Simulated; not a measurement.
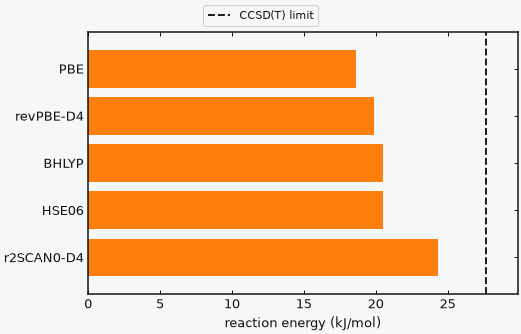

Electronic reaction energy of C₃H₈O₂ (CC(O)CO) + CH₅N (CN) → C₂H₇NO (CNCO) + C₂H₆O (CCO) (SMILES in brackets) at several levels (functionals in def2-TZVPP unless a basis is named), isolated molecules at PBE0-D4 triple-zeta geometries, minima by their frequencies, no zero-point or thermal terms. The line is frozen-core CCSD(T) at the basis limit (MP2 extrapolated from triple and quadruple zeta, plus CCSD(T) less MP2 in a smaller set). No dispersion term is added to PBE, BHLYP and HSE06.

### What range do the values span, the line included?

From 18.6 kJ/mol (PBE) to 27.6 kJ/mol (CCSD(T) limit).

### What do zero-point energy and temperature add?

Zero-point change 1.0 kJ/mol; at 298.15 K and 1 bar the CCSD(T) limit plus thermal terms gives an enthalpy of reaction of 28.1 and a free energy of 26.4 kJ/mol (harmonic PBE0-D4 modes, ideal gas).

Caveats: one conformer of each flexible molecule.
